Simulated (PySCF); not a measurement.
## C$_{4}$H$_{8}$GeO: NMR shielding calculation

- system: C$_{4}$H$_{8}$GeO, SMILES [GeH3][O]C1=CCC1
- method: GIAO PBE0/pcSseg-1 NMR shielding, non-relativistic, gas phase (PySCF 2.14.0)

The geometry comes from this level: GFN2-xTB. Figures and captions count atoms from 1; the log counts them from 0 in places.

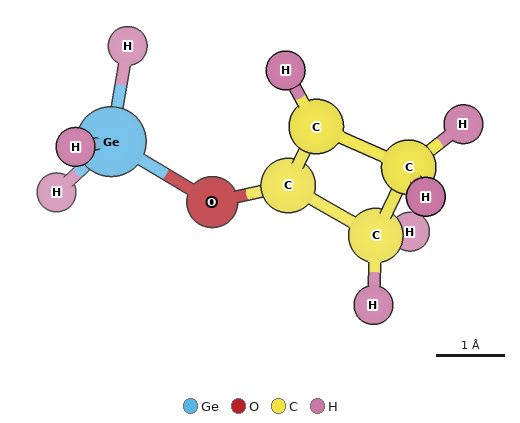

The structure (ball-and-stick view, seen at a tilt). Sticks mark near contacts.

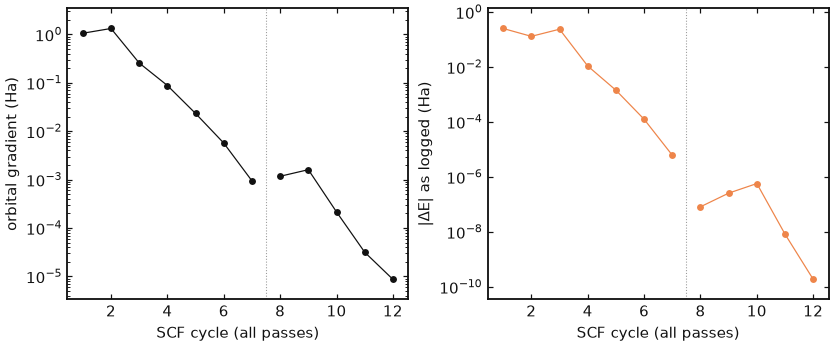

Convergence of the self-consistent field: orbital gradient and size of the energy change against the SCF cycle. The dotted line marks the change from a coarse to the final integration grid. The first 7 cycles use a coarse grid, the final grid takes over at cycle 8, and the field converges after 12 cycles in all.

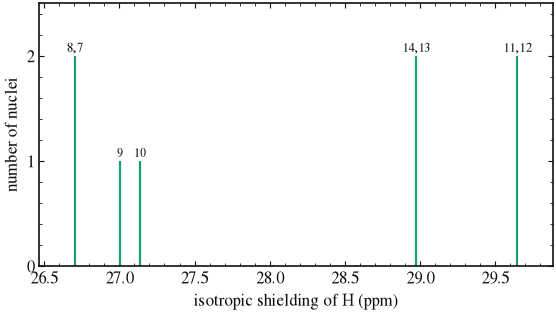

Isotropic shieldings of the hydrogen nuclei in this fixed geometry, labelled by atom number; shielding grows to the right, so chemical shift grows to the left. The least shielded is H8 (26.7 ppm), the most shielded H12 (29.7 ppm).

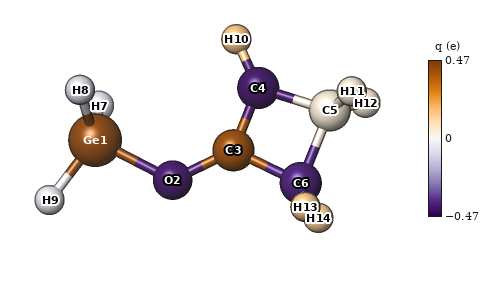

ESP-fitted charges, as the colour of each atom (ball-and-stick view, seen at a tilt; atoms are numbered from 1 in the order of the input). By element: Ge +0.45, O −0.42, C −0.43 to +0.42 and H −0.07 to +0.16 e.

The input and output of the run follow.

Input file:
```
{"job": {"kind": "nmr", "xc": "PBE0", "basis": "pcSseg-1"}, "charge": 0, "multiplicity": 1}
Ge     2.654970     0.040828     0.531919
O      1.110223     0.859999     0.334467
C     -0.103544     0.284163     0.290006
C     -0.600324    -0.948129     0.366766
C     -2.026291    -0.480336     0.212648
C     -1.441947     0.953539     0.115056
H      2.854184    -0.923691    -0.599995
H      2.674236    -0.678879     1.848555
H      3.569366     1.213936     0.482141
H     -0.165288    -1.924177     0.492359
H     -2.666214    -0.649403     1.077801
H     -2.538337    -0.823844    -0.685212
H     -1.733168     1.630158     0.916363
H     -1.588543     1.445362    -0.844989
```

The first line tells a small driver script what to run in PySCF; the rest is the geometry in Å.

Launch command:
```bash
OMP_NUM_THREADS=1 python <driver script> task.json out
```

What the program printed:
```
coarse grid: 53096 points
cycle   1  E = -2308.5166355308  dE =  2.499e-01  |g| = 1.057e+00  |ddm| = 3.549e+00
cycle   2  E = -2308.3873229248  dE =  1.293e-01  |g| = 1.325e+00  |ddm| = 1.456e+00
cycle   3  E = -2308.6223967359  dE = -2.351e-01  |g| = 2.566e-01  |ddm| = 1.055e+00
cycle   4  E = -2308.6331866343  dE = -1.079e-02  |g| = 8.792e-02  |ddm| = 2.378e-01
cycle   5  E = -2308.6346070166  dE = -1.420e-03  |g| = 2.325e-02  |ddm| = 8.454e-02
cycle   6  E = -2308.6347317699  dE = -1.248e-04  |g| = 5.683e-03  |ddm| = 2.171e-02
cycle   7  E = -2308.6347379014  dE = -6.131e-06  |g| = 9.415e-04  |ddm| = 4.664e-03
final grid: 112056 points
cycle   8  E = -2308.6347935546  dE =  8.128e-08  |g| = 1.172e-03  |ddm| = 2.190e-03
cycle   9  E = -2308.6347932995  dE =  2.551e-07  |g| = 1.604e-03  |ddm| = 2.248e-03
cycle  10  E = -2308.6347938693  dE = -5.698e-07  |g| = 2.149e-04  |ddm| = 1.274e-03
cycle  11  E = -2308.6347938775  dE = -8.194e-09  |g| = 3.159e-05  |ddm| = 1.761e-04
cycle  12  E = -2308.6347938777  dE = -1.864e-10  |g| = 8.706e-06  |ddm| = 3.250e-05
converged SCF energy = -2308.6347938777

GIAO shielding tensors (ppm)
atom      isotropic    diamagn.    paramagn.     s11        s22        s33       span
  0 Ge    1420.442    2756.236   -1335.793   1306.944   1322.995   1631.388    324.443
  1 O      230.470     404.471    -174.001    120.371    263.289    307.750    187.378
  2 C       24.470     250.934    -226.464    -75.735     50.781     98.364    174.099
  3 C       84.512     258.477    -173.965      5.653    112.449    135.434    129.781
  4 C      166.916     252.269     -85.353    148.912    165.868    185.968     37.057
  5 C      150.382     250.654    -100.272    134.970    150.180    165.997     31.027
  6 H       26.704      29.157      -2.453     20.268     22.558     37.287     17.019
  7 H       26.701      28.828      -2.127     20.263     22.531     37.308     17.045
  8 H       27.002      28.592      -1.590     19.952     22.768     38.286     18.334
  9 H       27.135      34.235      -7.099     24.002     25.910     31.494      7.492
 10 H       29.640      29.415       0.225     25.783     27.139     35.997     10.215
 11 H       29.654      29.869      -0.215     25.807     27.117     36.037     10.230
 12 H       28.985      29.521      -0.537     25.869     26.965     34.120      8.251
 13 H       28.966      30.030      -1.063     25.908     26.940     34.050      8.142
```

Results in brief:

| quantity | value |
| --- | --- |
| outcome | converged |
| total energy | −2308.634794 hartree |
| HOMO | −6.33 eV |
| LUMO | 0.32 eV |
| dipole moment | 1.18 D |
| isotropic shielding, Ge | 1420.4 ppm |
| isotropic shielding, O | 230.5 ppm |
| isotropic shielding, C | 24.5 to 166.9 ppm |
| isotropic shielding, H | 26.7 to 29.7 ppm |
| hardware | 1 CPU thread, shared host |
| wall time | 23 s |
| peak memory | 0.86 GiB |

Spin–orbit coupling is left out, which matters for the heavy atoms.

Hardware: one thread of Arm Neoverse V1. The machine was shared with other jobs.
